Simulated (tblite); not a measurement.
**Run report: CH5FOSi2, polarizability calculation**

CH5FOSi2, SMILES FC1O[SiH]1[SiH3], computed with GFN2-xTB, R-SCC (tblite 0.8.0).

The geometry comes from this level: GFN2-xTB.

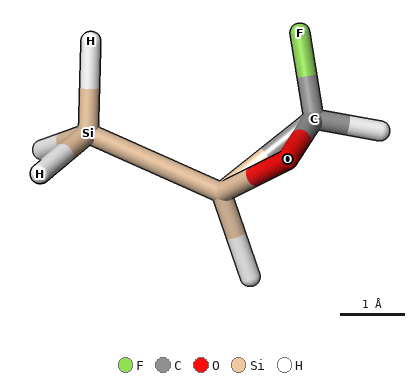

*The structure (stick view, seen on its broad side).*

### Summary

```json
{"quantity": "outcome", "value": "converged"}
{"quantity": "total energy", "value": "−16.932854 hartree"}
{"quantity": "basis functions", "value": "35"}
{"quantity": "largest force", "value": "0.028 eV/Å"}
{"quantity": "HOMO", "value": "−10.28 eV"}
{"quantity": "LUMO", "value": "−6.58 eV"}
{"quantity": "dipole moment", "value": "3.62 D"}
{"quantity": "hardware", "value": "1 thread of Intel Xeon @ 2.50GHz (Skylake/Cascade Lake), 189 GiB of memory available, shared host"}
{"quantity": "peak memory", "value": "0.066 GiB"}
```

Settings chosen away from the usual ones: displacement.

### The input (xtb_job.py)
```python
import json
import numpy as np
from tblite.interface import Calculator
from tblite.library import ffi

symbols = ["F", "C", "O", "Si", "Si", "H", "H", "H", "H", "H"]
numbers = np.array([9, 6, 8, 14, 14, 1, 1, 1, 1, 1])
positions = np.array([
    [-1.985850, -0.614380, 0.975080],
    [-1.536840, 0.643150, 0.690000],
    [-0.360780, 0.967190, 1.406470],
    [0.078230, 0.852970, -0.205190],
    [1.292460, -1.044560, -0.643500],
    [-2.343190, 1.351560, 0.836900],
    [0.138930, 2.205970, -0.749530],
    [1.341490, -1.209420, -2.100900],
    [0.704160, -2.246200, -0.049870],
    [2.671390, -0.906290, -0.159460],
]) / 0.52917721  # angstrom to bohr

def dipole(field):
    xtb = Calculator("GFN2-xTB", numbers, positions, charge=0, uhf=0)
    xtb.set("verbosity", 0)
    xtb.set("accuracy", 0.1)
    xtb.add("electric-field", ffi.new("double[3]", list(field)))
    return xtb.singlepoint()

F = 0.0001  # field step, atomic units
res = dipole([0.0, 0.0, 0.0])
alpha = np.array([(dipole(F * v).get('dipole') - dipole(-F * v).get('dipole')) / (2 * F) for v in np.eye(3)])
print(f"E = {res.get('energy'):.8f} Eh")
print("polarizability tensor (bohr^3)")
for row in alpha:
    print("".join(f"{v:12.4f}" for v in row))
w = np.linalg.eigvalsh((alpha + alpha.T) / 2)
print("principal values", np.round(w, 3), " isotropic %.3f" % w.mean())
out = {k: np.asarray(res.get(k)).tolist() for k in ("energy", "gradient", "charges", "dipole", "orbital-energies", "orbital-occupations")}
out.update(symbols=symbols, positions=(positions * 0.529177210903).tolist(), alpha=alpha.tolist())
json.dump(out, open("results.json", "w"))
```

Run as:
```bash
python xtb_job.py
```

### What the program printed
```
E = -16.93285414 Eh
polarizability tensor (bohr^3)
     77.6604     -8.7928     -9.5040
     -8.7927     78.5174      1.4529
     -9.5044      1.4529     61.6400
principal values [56.915 71.764 89.139]  isotropic 72.606
```

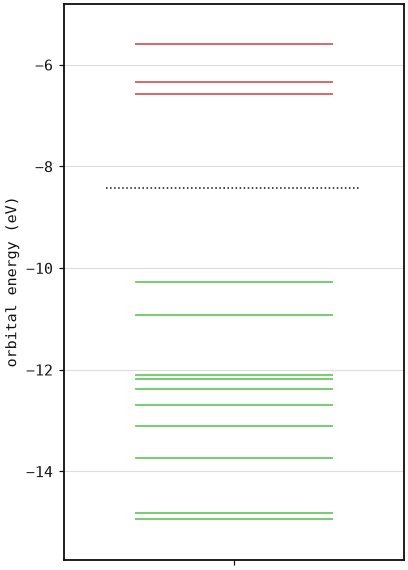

*Orbital energies near the frontier; the dotted line parts filled from empty levels, and levels within 0.02 eV of each other stand side by side.*

Highest filled −10.28 eV, lowest empty −6.58 eV, 3.70 eV apart.

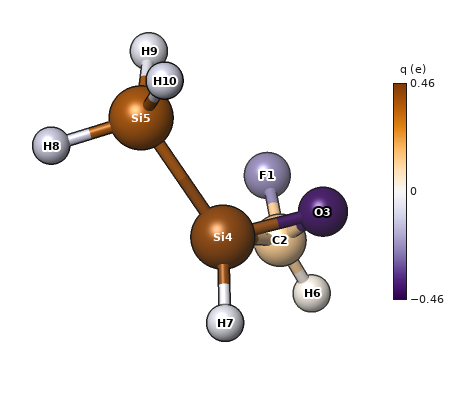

*Mulliken charges, as the colour of each atom (ball-and-stick view, seen at a tilt; atoms are numbered from 1 in the order of the input).*

By element: F −0.26, C +0.15, O −0.43, Si +0.39 to +0.44 and H −0.11 to +0.03 e.

The tblite run behind this (10 atoms in its input) took 0.43 s of wall time on one thread of Intel Xeon at 2.5 GHz (Skylake/Cascade Lake). The machine was shared with other jobs, which can slow a run.
